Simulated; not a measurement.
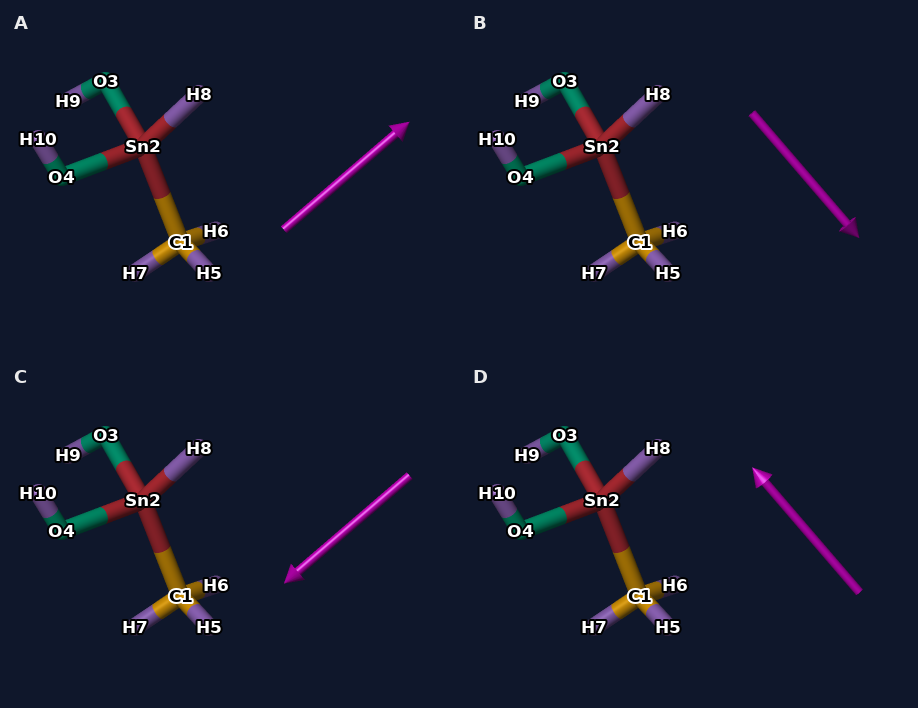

The same molecule four times, each with an arrow. The computed structure is the end point of a PBE0-D4/def2-TZVP optimisation. No frequency run is at hand to confirm it as a minimum. Method: RKS B3LYP-D4/def2-TZVPP, core potentials on Sn.

Which arrow points along the dipole moment, from the negative to the positive end?

Answer. B. The dipole moment is 1.17 D; it points from the side of H10 to the side of H5 (the outermost atoms at the two ends).

Time and hardware: the B3LYP-D4/def2-TZVPP single point behind this (10 atoms in its input) needed 8 s (wall time) on 2 threads of AMD EPYC 7R13. The host was shared, and the program was a development build.
